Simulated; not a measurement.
**Single-point calculation, with input and output: C$_{2}$H$_{5}$ClFNSi**

C$_{2}$H$_{5}$ClFNSi, SMILES C=C[Si](N)(F)Cl, set up with RKS B3LYP-d4/def2-mTZVPP.

The geometry comes from this level: PBE0-D4/def2-TZVP.

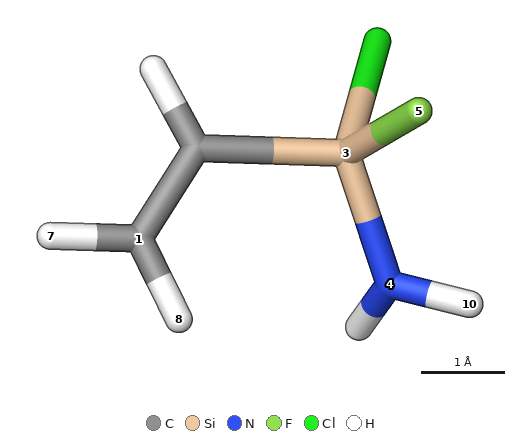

The structure (stick view, seen at a tilt; atoms are numbered from 1 in the order of the input).

Input:
```yaml
crystal:
  periodic: [true, true, true]
  atoms:
    - {symbol: C, position_ang: [-1.133710, -1.249615, 0.740047]}
    - {symbol: C, position_ang: [-1.158891, 0.033698, 0.388570]}
    - {symbol: Si, position_ang: [0.354104, 0.922952, -0.161016]}
    - {symbol: N, position_ang: [1.588552, -0.153476, -0.594631]}
    - {symbol: F, position_ang: [0.967887, 1.842375, 0.984150]}
    - {symbol: Cl, position_ang: [-0.210861, 2.229564, -1.646813]}
    - {symbol: H, position_ang: [-2.028306, -1.778097, 1.057003]}
    - {symbol: H, position_ang: [-0.210831, -1.821943, 0.727347]}
    - {symbol: H, position_ang: [-2.104916, 0.569711, 0.415238]}
    - {symbol: H, position_ang: [2.547403, 0.151216, -0.536959]}
    - {symbol: H, position_ang: [1.455067, -0.803287, -1.352337]}
basis:
  gaussian: {orbitals: def2-mTZVPP}
hamiltonian: {xc: {name: B3LYP}, dispersion: d4}
output: {forces: true}
```

Run on 4 threads of Arm Neoverse V2, 23 GiB of memory available, shared host.

Launch command:
```bash
dft run in.yaml --threads 4 --pin off --events-out ev --progress --plain --max-ram 10444MiB
```

Log:
```
Error: YAML parse error: error: line 2 column 3: crystal: missing field `lattice` (a structure is typed as `lattice` and `atoms`, a molecule's as `atoms` in Å alone, or read from a run's directory, `checkpoint`)
 --> <input>:2:3
  |
1 | crystal:
2 |   periodic: [true, true, true]
  |   ^ crystal: missing field `lattice` (a structure is typed as `lattice` and `atoms`, a molecule's as `atoms` in Å alone, or read from a run's directory, `checkpoint`)
3 |   atoms:
4 |     - {symbol: C, position_ang: [-1.133710, -1.249615, 0.740047]}
  |
```

Outcome:

| quantity | value |
| --- | --- |
| outcome | refused by the program |

The input was spoiled on purpose: periodic. The program refused the input: “YAML parse error: error: line 2 column 3: crystal: missing field `lattice` (a structure is typed as `lattice` and `atoms`, a molecule's as `atoms` in Å alone, or read from a run's directory, `checkpoint`) --> <input>:2:3 | 1 | crystal: 2 | periodic: [true, true, true] | ^ crystal: missing field `lattice` (a structure …”

The run behind this (11 atoms in its input) lasted 0.05 s of wall time on 4 threads of Arm Neoverse V2. The machine was shared, so the time is rough. The program was a development build.
